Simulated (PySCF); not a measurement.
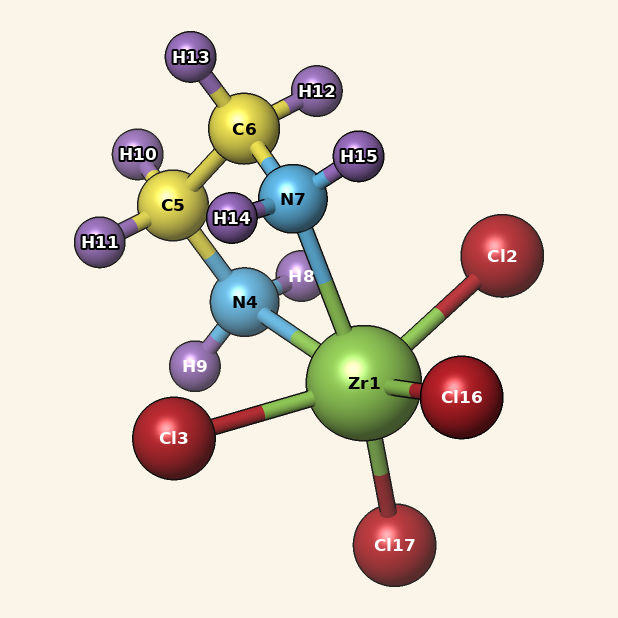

Atoms carry their numbers in the input. The species is neutral and a spin singlet. The geometry was computed by an optimisation with PBE0-D3(BJ)/def2-SVP. No frequency run is at hand to confirm it as a minimum.

Give the bond lengths. Leave out bonds to hydrogen.

```
    bond  length (Å)
 Zr1–Cl2       2.429
 Zr1–Cl3       2.428
  Zr1–N4       2.400
  Zr1–N7       2.400
Zr1–Cl16       2.371
Zr1–Cl17       2.370
   N4–C5       1.467
   C5–C6       1.516
   C6–N7       1.466
```

Timing: a run of the PBE0-D3(BJ)/def2-SVP geometry optimisation behind this (17 atoms in its input) took 5.6 min (wall time) on one thread of Arm Neoverse V2, with a peak memory of 1.1 GiB. The host was shared, so the time is rough.
